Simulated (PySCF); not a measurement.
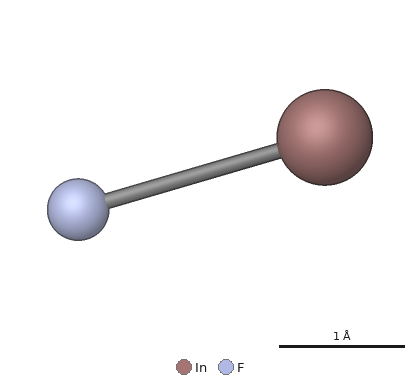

A diatomic species, drawn at its PBE0/aug-cc-pVDZ(-PP) (UKS) bond length. State: charge −1, doublet. Singly occupied orbitals: π↑. Program: PySCF 2.14.0; In aug-cc-pVDZ-PP with ECP28, F aug-cc-pVDZ; scalar-relativistic core potentials.

Give the equilibrium distance, the harmonic wavenumber and the dissociation energy to ground-configuration atoms with PBE0/aug-cc-pVDZ(-PP) (UKS).

The species is InF⁻.

```json
{"level": "PBE0/aug-cc-pVDZ(-PP) (UKS)", "r_e (Å)": "2.086", "ω_e (cm⁻¹)": "421", "D_e (eV)": "2.35"}
```
